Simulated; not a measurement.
# Charge state 0 of Si_i (4-fold void) in SiO2 (P4_2/mnm)

One charge state (0) of a self-interstitial in SiO2 (P4_2/mnm), run in a cell of 96 host atoms with 1 Si put in.

Program: an electronic-structure code. Level of theory: plane-wave PAW DFT, r2SCAN; relaxation and single points of a defect supercell. Results are calculated unless marked as measured.

### 1. Set-up

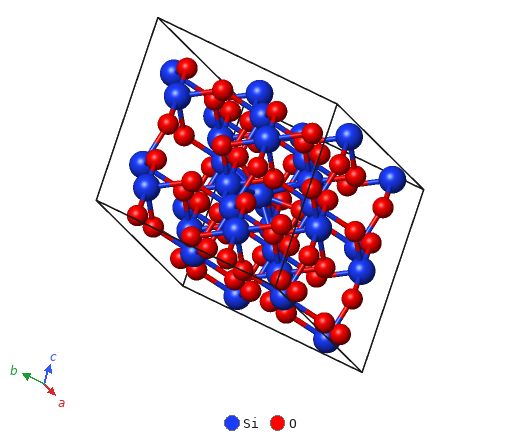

The starting structure, seen from a free direction (silicon blue, oxygen red). Bonds to atoms that aren't drawn are left out.

The cell holds 97 atoms: 33 Si and 64 O. Cell: a = 9.926 Å, b = 9.926 Å, c = 11.836 Å, α = 53.4°, β = 53.4°, γ = 73.2°. It derives from SiO2 (space group P4_2/mnm). Nearest the centre at fractional (0.688, 0.438, 0.562): Si97 at 0.00 Å, O68 at 1.66 Å, O89 at 1.66 Å, O83 at 1.66 Å, O70 at 1.66 Å, Si62 at 2.20 Å, Si85 at 2.20 Å, Si52 at 2.20 Å.

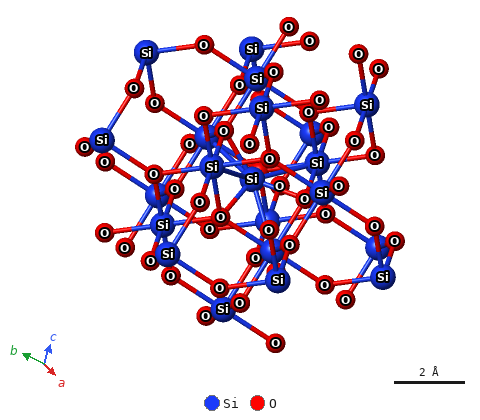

The atoms within 5 Å of the centre.

Screening for the image-charge correction: ε∞ = (3.41, 3.41, 3.58), ε0 = (11.60, 11.60, 9.01), computed on the host (DFPT, PBEsol, on the r2SCAN cell), and a cell off the functional's own equilibrium shifts the ionic part.

The cell's shortest repeat is 9.9 Å.

### 2. Relaxation, r2SCAN

Each atom starts 0.05 Å or so off its site in a random direction: a symmetric start keeps its symmetry, and would miss off-centre moves and Jahn–Teller distortions. Forces are taken at one point at (¼, ¼, ¼).

q0.relax/input.yaml

```yaml
crystal:
  lattice:
    - [0.0, 4.18479536, 2.66840475]
    - [4.18479536, 0.0, 2.66840475]
    - [4.18479536, 4.18479536, 0.0]
  atoms:
    - { symbol: Si, position: [0.0, 0.0, 0.0] }
    - { symbol: Si, position: [0.5, 0.5, 0.5] }
    - { symbol: Si, position: [0.25, 0.25, 0.25] }
    - { symbol: Si, position: [0.75, 0.75, 0.75] }
    - { symbol: O, position: [0.0, 0.0, 0.30610335] }
    - { symbol: O, position: [0.5, 0.5, 0.80610335] }
    - { symbol: O, position: [0.0, 0.0, 0.69389665] }
    - { symbol: O, position: [0.5, 0.5, 0.19389665] }
    - { symbol: O, position: [0.05610335, 0.44389665, 0.75] }
    - { symbol: O, position: [0.55610335, 0.94389665, 0.25] }
    - { symbol: O, position: [0.44389665, 0.05610335, 0.75] }
    - { symbol: O, position: [0.94389665, 0.55610335, 0.25] }
  supercell: [2, 2, 2]
  defects:
    - { interstitial: { symbol: Si, position: [0.6875, 0.4375, 0.5625] } }
basis:
  ecutwfc: 500
  xc_grid: 2
hamiltonian:
  xc: r2scan
  pseudopotentials: { kind: paw, paw: { folder: soft_1 } }
kpoints:
  mp_grid: { grid: [1, 1, 1], shift: [0.25, 0.25, 0.25] }
scf:
  occupations: { method: fixed }
  max_iter: 80
output:
  forces: true
  charged_corrections: { epsilon: [3.41, 3.41, 3.58], static_epsilon: [11.6, 11.6, 9.01] }
relax:
  f_tol: 0.02
  max_steps: 80
  random_displacement: { amplitude: 0.05, seed: 4220 }
checkpoint:
  write: "../q0.relax.run"
  compress: false
  write_wavefunctions: true
  write_every: 100000
```

Run with:

```bash
$ dft run input.yaml --threads 8 --pin off --max-ram 22609MiB --backend cpu --events-out ev --progress --plain --runs-dir out
```

Numbers of over 12 decimals in the logs are rounded to 6 here.

Log:

```text
[... repeated set-up lines and file paths are left out, and long positions are rounded to six places ...]
Engine: dft, aarch64-unknown-linux-gnu
Pseudopotentials: kind: paw
Pseudopotential: Si, paw, valence charge 4, recommended cutoff 500 eV (meta_gga), soft_1/Si.paw
Pseudopotential: O, paw, valence charge 6, recommended cutoff 500 eV (meta_gga), soft_1/O.paw
Functional definition: r2SCAN
  parameter k0 = 0.174
  parameter k1 = 0.065
  parameter a1 = 4.9479
  exchange = r2scan_x(k0 = k0, k1 = k1, a1 = a1)
  correlation = r2scan_c
Crystal: 97 atoms, lattice volume = 747.688 Å³
Basis set: ecut = 500 eV, 18959 PW (Γ), exchange–correlation on 150×150×180 points (8 copies of the dense FFT grid, shifted against one another)
Bands: 355, of which v1, the nominal top of the filled ones, is band 258 counted from 1 (257 counted from 0)
Symmetry: 1 space group operations
k-points: 1
Non-local potential: Si, projectors of the file, l = 0: 2, l = 1: 2, l = 2: 1
Non-local potential: O, projectors of the file, l = 0: 2, l = 1: 2, l = 2: 1
PAW form: soft (Blöchl's): semilocal exchange-correlation on the pseudo side does not see the compensation charge
PAW frozen core: Si, regenerated for the run's functional (the file was generated under x = pbe(κ = 0.804, μ = 0.219515), c = pbe(β = 0.066725))
PAW frozen core: O, regenerated for the run's functional (the file was generated under x = pbe(κ = 0.804, μ = 0.219515), c = pbe(β = 0.066725))
PAW one-centre angular grid: Si, 302 points (default); XC on 160 Gauss nodes
PAW one-centre angular grid: O, 302 points (default); XC on 160 Gauss nodes
Initial density: superposition of atomic densities (chi_scale 0.1, normalization cell, long waves kept (reshape's long-wave potential 0.29 eV rms))
Initial wavefunctions: pseudopotential atomic-orbital guess
Functional: x = r2scan, c = r2scan; τ floored in thin density (d = 2e-4 eV/Å³)
SCF iter   1: F=—  HF=-57578.394805 eV  |F-HF|=—  |Δ(HF+E_count)|=         —  Δρ=1.47e-1  dr2=1.40e2  dr2_τ=1.84e1  ethr=3.10e-3  ⟨swp⟩=6.0  Hψ=1347  notcnv=0  defer=95
preconditioner: auto → Resta (q_TF=auto, 2.565 Å⁻¹)  ε∞=3.2  [insulator: Δε(μ)=0.843 eV  Ē_g=20.817 eV  n_scr=200 (ndim 8)  ℏωp=30.8 eV  f_vac=0.000  ε∞_Penn≈3.2]
SCF iter   2: F=—  HF=-57554.859205 eV  |F-HF|=—  |Δ(HF+E_count)|=    2.35e1  Δρ=5.18e-2  dr2=1.23e1  dr2_τ=2.30e0  ethr=3.10e-3  ⟨swp⟩=5.0  Hψ=821  notcnv=0  defer=94
SCF iter   3: F=—  HF=-57558.550091 eV  |F-HF|=—  |Δ(HF+E_count)|=    3.69e0  Δρ=2.47e-2  dr2=2.53e0  dr2_τ=2.05e-1  ethr=2.38e-3  ⟨swp⟩=4.0  Hψ=590  notcnv=0  defer=94
SCF iter   4: F=—  HF=-57559.299021 eV  |F-HF|=—  |Δ(HF+E_count)|=   7.49e-1  Δρ=1.74e-2  dr2=3.70e0  dr2_τ=1.75e-1  ethr=4.90e-4  ⟨swp⟩=4.0  Hψ=531  notcnv=0  defer=95
SCF iter   5: F=—  HF=-57558.948058 eV  |F-HF|=—  |Δ(HF+E_count)|=   3.51e-1  Δρ=2.61e-3  dr2=5.80e-2  dr2_τ=5.92e-3  ethr=4.90e-4  ⟨swp⟩=3.0  Hψ=370  notcnv=0  defer=95
SCF iter   6: F=—  HF=-57558.945249 eV  |F-HF|=—  |Δ(HF+E_count)|=   2.81e-3  Δρ=1.02e-3  dr2=6.10e-3  dr2_τ=7.38e-4  ethr=1.12e-5  ⟨swp⟩=4.0  Hψ=463  notcnv=0  defer=95
SCF iter   7: F=—  HF=-57558.946179 eV  |F-HF|=—  |Δ(HF+E_count)|=   9.30e-4  Δρ=5.19e-4  dr2=2.46e-3  dr2_τ=1.95e-4  ethr=1.18e-6  ⟨swp⟩=2.0  Hψ=615  notcnv=0  defer=95
SCF iter   8: F=—  HF=-57558.946226 eV  |F-HF|=—  |Δ(HF+E_count)|=   4.68e-5  Δρ=2.39e-4  dr2=5.69e-4  dr2_τ=5.12e-5  ethr=4.77e-7  ⟨swp⟩=2.0  Hψ=459  notcnv=0  defer=95
SCF iter   9: F=—  HF=-57558.946197 eV  |F-HF|=—  |Δ(HF+E_count)|=   2.88e-5  Δρ=5.39e-5  dr2=1.72e-5  dr2_τ=1.53e-6  ethr=1.10e-7  ⟨swp⟩=2.0  Hψ=521  notcnv=0  defer=95
SCF iter  10: F=-57558.946199 eV  HF=-57558.946199 eV  |F-HF|=6.74e-7  |Δ(HF+E_count)|=   2.67e-6  Δρ=1.99e-5  dr2=2.25e-6  dr2_τ=2.52e-7  ethr=1.94e-9  ⟨swp⟩=5.0  Hψ=1068  notcnv=0
SCF 1 converged in 10 iterations: F = -57558.946199 eV  dr2 = 2.25e-6
  greatest PAW one-centre occupation: 0.891 electrons in one spin orbital (limit 2), on the O atom at site 69 (counted from 0), in its partial waves of l = 0
relax step   1: F+E_penalty+E_count = -57558.94619878 eV  Δ(F+E_penalty+E_count) = +0.000e0 eV  max|allowed force component| = 7.051e0 eV/Å  Δτ_max = 0.0000 Å  (10 SCF iters, dr2 threshold 1.00e-5 eV, accepted)
[... the SCF cycles and remarks between the steps are left out from here to the last step ...]
relax step   2: F+E_penalty+E_count = -57564.30795638 eV  Δ(F+E_penalty+E_count) = -5.362e0 eV  max|allowed force component| = 5.364e0 eV/Å  Δτ_max = 0.0847 Å  (7 SCF iters, dr2 threshold 1.00e-4 eV, accepted)
relax step   3: F+E_penalty+E_count = -57568.81785324 eV  Δ(F+E_penalty+E_count) = -4.510e0 eV  max|allowed force component| = 2.500e0 eV/Å  Δτ_max = 0.2000 Å  (8 SCF iters, dr2 threshold 1.00e-4 eV, accepted)
relax step   4: F+E_penalty+E_count = -57570.50246530 eV  Δ(F+E_penalty+E_count) = -1.685e0 eV  max|allowed force component| = 3.612e0 eV/Å  Δτ_max = 0.1952 Å  (6 SCF iters, dr2 threshold 1.00e-4 eV, accepted)
relax step   5: F+E_penalty+E_count = -57571.59599134 eV  Δ(F+E_penalty+E_count) = -1.094e0 eV  max|allowed force component| = 2.426e0 eV/Å  Δτ_max = 0.2000 Å  (6 SCF iters, dr2 threshold 1.00e-4 eV, accepted)
relax step   6: F+E_penalty+E_count = -57572.35048777 eV  Δ(F+E_penalty+E_count) = -7.545e-1 eV  max|allowed force component| = 1.289e0 eV/Å  Δτ_max = 0.1180 Å  (6 SCF iters, dr2 threshold 1.00e-4 eV, accepted)
relax step   7: F+E_penalty+E_count = -57572.85172477 eV  Δ(F+E_penalty+E_count) = -5.012e-1 eV  max|allowed force component| = 1.830e0 eV/Å  Δτ_max = 0.2000 Å  (6 SCF iters, dr2 threshold 1.00e-4 eV, accepted)
relax step   8: F+E_penalty+E_count = -57573.24739708 eV  Δ(F+E_penalty+E_count) = -3.957e-1 eV  max|allowed force component| = 1.555e0 eV/Å  Δτ_max = 0.0686 Å  (6 SCF iters, dr2 threshold 1.00e-4 eV, accepted)
relax step   9: F+E_penalty+E_count = -57573.72654507 eV  Δ(F+E_penalty+E_count) = -4.791e-1 eV  max|allowed force component| = 1.936e0 eV/Å  Δτ_max = 0.1981 Å  (6 SCF iters, dr2 threshold 1.00e-4 eV, accepted)
relax step  10: F+E_penalty+E_count = -57574.02444914 eV  Δ(F+E_penalty+E_count) = -2.979e-1 eV  max|allowed force component| = 1.523e0 eV/Å  Δτ_max = 0.0885 Å  (6 SCF iters, dr2 threshold 1.00e-4 eV, accepted)
relax step  11: F+E_penalty+E_count = -57574.44566012 eV  Δ(F+E_penalty+E_count) = -4.212e-1 eV  max|allowed force component| = 1.376e0 eV/Å  Δτ_max = 0.2000 Å  (6 SCF iters, dr2 threshold 1.00e-4 eV, accepted)
relax step  12: F+E_penalty+E_count = -57574.61273799 eV  Δ(F+E_penalty+E_count) = -1.671e-1 eV  max|allowed force component| = 9.113e-1 eV/Å  Δτ_max = 0.1122 Å  (6 SCF iters, dr2 threshold 1.00e-4 eV, accepted)
[...]
relax step  18: F+E_penalty+E_count = -57574.78851071 eV  Δ(F+E_penalty+E_count) = -9.045e-3 eV  max|allowed force component| = 1.498e-1 eV/Å  Δτ_max = 0.0457 Å  (8 SCF iters, accepted)
relax step  19: F+E_penalty+E_count = -57574.79165482 eV  Δ(F+E_penalty+E_count) = -3.144e-3 eV  max|allowed force component| = 1.696e-1 eV/Å  Δτ_max = 0.0213 Å  (5 SCF iters, dr2 threshold 3.84e-6 eV, accepted)
relax step  20: F+E_penalty+E_count = -57574.79611805 eV  Δ(F+E_penalty+E_count) = -4.463e-3 eV  max|allowed force component| = 1.259e-1 eV/Å  Δτ_max = 0.0302 Å  (5 SCF iters, dr2 threshold 1.89e-5 eV, accepted)
relax step  21: F+E_penalty+E_count = -57574.79945368 eV  Δ(F+E_penalty+E_count) = -3.336e-3 eV  max|allowed force component| = 3.830e-1 eV/Å  Δτ_max = 0.1222 Å  (6 SCF iters, dr2 threshold 8.73e-6 eV, accepted)
relax step  22: F+E_penalty+E_count = -57574.81743390 eV  Δ(F+E_penalty+E_count) = -1.798e-2 eV  max|allowed force component| = 2.637e-1 eV/Å  Δτ_max = 0.0403 Å  (5 SCF iters, dr2 threshold 8.08e-5 eV, accepted)
relax step  23: F+E_penalty+E_count = -57574.86489300 eV  Δ(F+E_penalty+E_count) = -4.746e-2 eV  max|allowed force component| = 6.110e-1 eV/Å  Δτ_max = 0.2000 Å  (6 SCF iters, dr2 threshold 3.30e-5 eV, accepted)
relax step  24: F+E_penalty+E_count = -57574.89685356 eV  Δ(F+E_penalty+E_count) = -3.196e-2 eV  max|allowed force component| = 2.195e-1 eV/Å  Δτ_max = 0.0448 Å  (5 SCF iters, dr2 threshold 1.00e-4 eV, accepted)
relax step  25: F+E_penalty+E_count = -57574.91267673 eV  Δ(F+E_penalty+E_count) = -1.582e-2 eV  max|allowed force component| = 2.458e-1 eV/Å  Δτ_max = 0.0466 Å  (5 SCF iters, dr2 threshold 6.22e-6 eV, accepted)
relax step  26: F+E_penalty+E_count = -57574.91744738 eV  Δ(F+E_penalty+E_count) = -4.771e-3 eV  max|allowed force component| = 4.861e-1 eV/Å  Δτ_max = 0.0221 Å  (5 SCF iters, dr2 threshold 7.80e-6 eV, accepted)
relax step  27: F+E_penalty+E_count = -57574.92289485 eV  Δ(F+E_penalty+E_count) = -5.447e-3 eV  max|allowed force component| = 1.704e-1 eV/Å  Δτ_max = 0.0103 Å  (4 SCF iters, dr2 threshold 1.00e-4 eV, accepted)
relax step  28: F+E_penalty+E_count = -57574.92456555 eV  Δ(F+E_penalty+E_count) = -1.671e-3 eV  max|allowed force component| = 1.011e-1 eV/Å  Δτ_max = 0.0141 Å  (5 SCF iters, dr2 threshold 3.56e-6 eV, accepted)
relax step  29: F+E_penalty+E_count = -57574.92466211 eV  Δ(F+E_penalty+E_count) = -9.655e-5 eV  max|allowed force component| = 9.318e-2 eV/Å  Δτ_max = 0.0165 Å  (5 SCF iters, dr2 threshold 1.25e-6 eV, accepted)
relax step  30: F+E_penalty+E_count = -57574.92619985 eV  Δ(F+E_penalty+E_count) = -1.538e-3 eV  max|allowed force component| = 1.691e-2 eV/Å  Δτ_max = 0.0078 Å  (4 SCF iters, dr2 threshold 3.06e-6 eV, accepted)
iter 1 solved again at ethr=5.61e-10 eV; its pass at ethr=3.10e-3 eV (dr2=2.90e-6 eV) is discarded
SCF iter   1: F=—  HF=-57574.926199 eV  |F-HF|=—  |Δ(HF+E_count)|=         —  Δρ=3.20e-5  dr2=2.90e-6  dr2_τ=4.07e-7  ethr=5.61e-10  ⟨swp⟩=1.0  Hψ=797  notcnv=0  defer=93
SCF iter   2: F=—  HF=-57574.926200 eV  |F-HF|=—  |Δ(HF+E_count)|=   1.11e-6  Δρ=1.74e-5  dr2=8.94e-7  dr2_τ=9.95e-8  ethr=5.61e-10  ⟨swp⟩=2.0  Hψ=457  notcnv=0  defer=93
SCF iter   3: F=-57574.926200 eV  HF=-57574.926200 eV  |F-HF|=2.99e-9  |Δ(HF+E_count)|=   4.50e-7  Δρ=2.42e-6  dr2=3.03e-8  dr2_τ=4.47e-9  ethr=1.94e-11  ⟨swp⟩=3.0  Hψ=1134  notcnv=0
SCF 31 converged in 3 iterations: F = -57574.926200 eV  dr2 = 3.03e-8
relax step  31: F+E_penalty+E_count = -57574.92620032 eV  Δ(F+E_penalty+E_count) = -4.712e-7 eV  max|allowed force component| = 1.640e-2 eV/Å  Δτ_max = 0.0000 Å  (3 SCF iters, accepted)
NSCF: frozen V_eff on 1 k-points
the band table was solved once a step of the walk had ended and its energy, with any forces and stress, was formed, with the checks that follow a solve (1810 applications of the Hamiltonian). They found nothing against the state; [...]
iter 1 solved again at ethr=5.89e-12 eV; its pass at ethr=3.10e-3 eV (dr2=3.04e-8 eV) is discarded
SCF iter   1: F=—  HF=-57574.926200 eV  |F-HF|=—  |Δ(HF+E_count)|=         —  Δρ=2.43e-6  dr2=3.04e-8  dr2_τ=4.47e-9  ethr=5.89e-12  ⟨swp⟩=1.0  Hψ=988  notcnv=0
SCF iter   2: F=-57574.926200 eV  HF=-57574.926200 eV  |F-HF|=3.38e-9  |Δ(HF+E_count)|=   1.63e-9  Δρ=1.04e-6  dr2=6.61e-9  dr2_τ=6.58e-10  ethr=5.88e-12  ⟨swp⟩=3.0  Hψ=812  notcnv=0
SCF 32 converged in 2 iterations: F = -57574.926200 eV  dr2 = 6.61e-9
NSCF: frozen V_eff on 1 k-points
the band table was solved once a step of the walk had ended and its energy, with any forces and stress, was formed, with the checks that follow a solve (1140 applications of the Hamiltonian). They found nothing against the state; [...]
SCF converged after 2 iterations
Free energy (F): -57574.926200 eV
Harris-Foulkes:  -57574.926200 eV  (|F-HF|=3.38e-9)
Internal energy: -57574.926200 eV  (E = F + TS)
E sigma→0 (E₀):  -57574.926200 eV
Fermi energy:    13.148532 eV
--- Per-component energies (eV) ---
  E_band       = 802.276494
  E_kinetic    = 12796.155839
  E_local      = -19390.604653  (includes V_loc(G=0)·N_el)
  E_nonlocal   = 3966.360715
  E_hartree    = 7197.369270
  E_xc         = -6422.560424
  E_vxc        = -8430.758525  (∫ρ·V_xc dr)
  E_paw        = -27725.039583  (= ΣΔE_a)
  E_vpaw       = -3033.246188  (= ΣTr[D̂ρ^β])
  E_aug_tail   = 0.019409  (compensation charges beyond the density's cutoff)
  E_vtau       = 499.611409  (kinetic-family band-sum trace: ∫τ·v_τ [+ j·A + Jᵃ·Aᵃ] dr)
  E_ewald      = -27992.060250
  E_core_change = -4.566524  (= ΣΔE_core)
  E_smearing   = -0.000000  (= −TS)
  E_closure    = -0.000000  (closes the sum)
  Σ components = -57574.926200   (vs F -57574.926200, Δ=0.00e0)
--- Forces (eV/Å), atoms counted from 1 ---
  atom   1  Si     0.00771394     0.00295462     0.00050972
  atom   2  Si    -0.00256096     0.00150173     0.00722970
  [... 49 atoms left out ...]
  atom  52  Si    -0.00417921    -0.00295850     0.00754565
  [... 9 atoms left out ...]
  atom  62  Si    -0.01575588    -0.00840728     0.00089205
  [... 5 atoms left out ...]
  atom  68  O      0.00337870     0.00481125     0.00770171
  atom  69  O      0.00015181    -0.00125057     0.00170043
  atom  70  O      0.00038798     0.00270468     0.01617014
  [... 12 atoms left out ...]
  atom  83  O     -0.00262142    -0.00194701    -0.00523795
  [... 1 atom left out ...]
  atom  85  Si    -0.00168467    -0.00099730     0.00384826
  [... 1 atom left out ...]
  atom  87  Si    -0.00370597     0.00029107    -0.01647105
  [... 1 atom left out ...]
  atom  89  O      0.00354496    -0.00877275     0.00498166
  [... 7 atoms left out ...]
  atom  97  Si     0.00778428     0.00573951    -0.00848035
  max |Σ_I F_I| component: 7.64e-3 eV/Å
--- Band table (eV) ---
  k-point 0: bands = ["-13.2955", "-12.6624", "-12.4417", "-12.3694", [... 347 left out ...] "24.1811", "24.2020", "24.2448", "24.2703"]
--- Relaxed structure (31 steps of the walk, 30 accepted, 0 SCFs on fresh bases) ---
  F+E_penalty+E_count = -57574.92620032 eV   max|allowed force component| = 1.640e-2 eV/Å
  atoms:
    - { symbol: Si, position: [-0.001114, -0.001928, -0.000529] }
    - { symbol: Si, position: [0.247525, 0.245601, 0.252527] }
    [... 49 atoms left out ...]
    - { symbol: Si, position: [0.877642, 0.366654, 0.374283] }
    [... 9 atoms left out ...]
    - { symbol: Si, position: [0.740866, 0.254634, 0.741141] }
    [... 5 atoms left out ...]
    - { symbol: O, position: [0.752873, 0.234342, 0.592477] }
    - { symbol: O, position: [0.513796, 0.211170, 0.885326] }
    - { symbol: O, position: [0.844876, 0.539234, 0.598771] }
    [... 12 atoms left out ...]
    - { symbol: O, position: [0.721281, 0.521296, 0.381043] }
    [... 1 atom left out ...]
    - { symbol: Si, position: [0.497159, 0.493062, 0.500947] }
    [... 1 atom left out ...]
    - { symbol: Si, position: [0.576291, 0.664281, 0.702005] }
    [... 1 atom left out ...]
    - { symbol: O, position: [0.484015, 0.480357, 0.659821] }
    [... 7 atoms left out ...]
    - { symbol: Si, position: [0.692606, 0.525256, 0.592179] }
```

The job ended after 5.2 min (8 threads of Arm Neoverse V2, shared host; peak memory 2.5 GiB; 38 min of CPU time).

Step by step (22 of 31):

| step | energy less that of the first step (eV) | largest force component (eV/Å) |
| --- | --- | --- |
| 1 | 0.0000 | 7.0507 |
| 2 | -5.3618 | 5.3637 |
| 4 | -11.5563 | 3.6121 |
| 5 | -12.6498 | 2.4265 |
| 7 | -13.9055 | 1.8299 |
| 8 | -14.3012 | 1.5552 |
| 10 | -15.0782 | 1.5226 |
| 11 | -15.4995 | 1.3761 |
| 12 | -15.6665 | 0.9113 |
| 14 | -15.8102 | 0.2571 |
| 15 | -15.8207 | 0.4472 |
| 17 | -15.6826 | 1.1875 |
| 18 | -15.8423 | 0.1498 |
| 20 | -15.8499 | 0.1259 |
| 21 | -15.8533 | 0.3830 |
| 22 | -15.8712 | 0.2637 |
| 24 | -15.9507 | 0.2195 |
| 25 | -15.9665 | 0.2458 |
| 27 | -15.9767 | 0.1704 |
| 28 | -15.9784 | 0.1011 |
| 30 | -15.9800 | 0.0169 |
| 31 | -15.9800 | 0.0164 |

Relaxation step 17 was tried and not accepted.

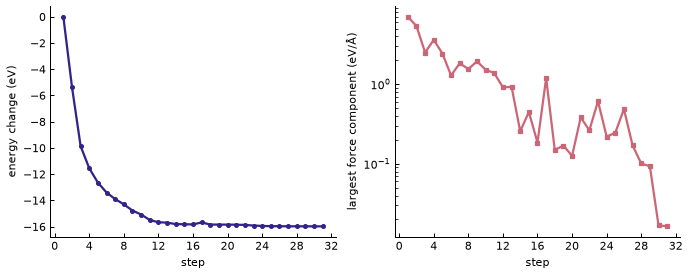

Energy and largest force along the relaxation.

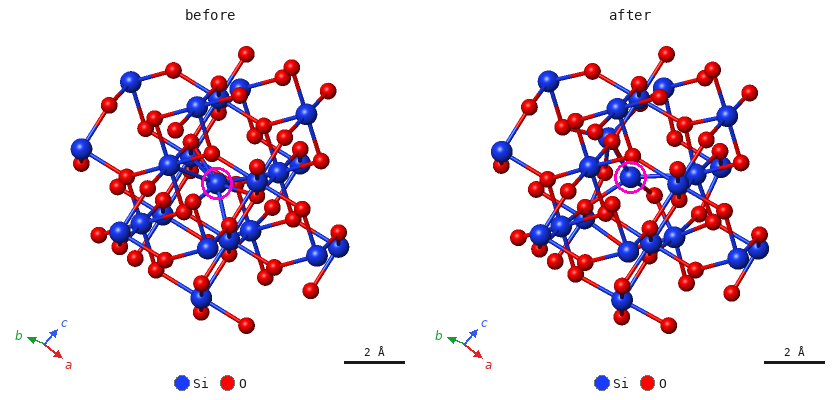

Before and after: the atoms that start within 5 Å of the centre. Si97, which moves most, is ringed if it is among them.

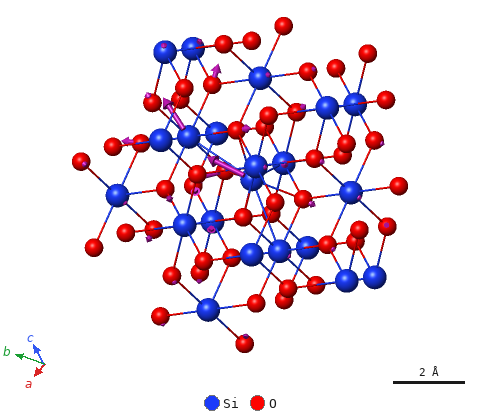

Displacements in the relaxation from the typed sites near the centre, exaggerated, the mean shift taken out; the longest in the cell stands for 1.14 Å.

The atoms that moved most (Å, from the sites as typed, ahead of the random displacement, the mean shift of all atoms taken out):

| atom | dx | dy | dz | length |
| --- | --- | --- | --- | --- |
| Si97 | 0.984 | 0.287 | 0.495 | 1.138 |
| Si87 | 0.974 | 0.233 | -0.051 | 1.003 |
| O70 | 0.344 | 0.336 | 0.715 | 0.862 |
| O91 | 0.206 | 0.009 | -0.297 | 0.362 |
| O92 | 0.224 | -0.065 | 0.210 | 0.313 |
| O41 | -0.110 | 0.231 | 0.083 | 0.269 |
| O93 | -0.204 | -0.121 | -0.032 | 0.239 |
| O89 | -0.107 | -0.081 | -0.190 | 0.233 |

The largest force component ends at 0.0164 eV/Å, within the tolerance of 0.02 eV/Å. The energy fell by 15.98 eV, counted from the randomly displaced start.

Neighbours of Si97 at the end:

| atom | distance (Å) |
| --- | --- |
| O70 | 1.608 |
| O89 | 1.805 |
| O78 | 1.893 |
| Si87 | 2.087 |
| Si62 | 2.274 |
| O83 | 2.364 |
| O91 | 2.633 |
| Si37 | 2.751 |
| O31 | 2.757 |
| O68 | 2.773 |
| O92 | 2.784 |
| O69 | 2.805 |

Among the bonds that opened: O89–Si87 1.76 to 2.65 Å; O70–Si62 1.76 to 2.41 Å; O70–Si87 1.81 to 2.48 Å.

Among the atoms that came to bonding distance: O78–Si97 1.89 Å (from 2.51).

(Part 1 of 2 ends here.)

[Logs are printed without paths, hosts, clocks, repeated set-up lines and the standing remarks that a program may print on its own settings, such as how far it seeks lower states.]

[Hosts, paths, dates, database ids (printed as entryN), source tags and the programs' standing remarks are cut or masked in the printed files.]

[A defect's name tells the site on which it was built; relaxed atoms can leave that site.]

[For some hosts the program warned that the k-mesh of the response run may be too coarse for force constants and the static dielectric constant; such warnings are not shown here.]
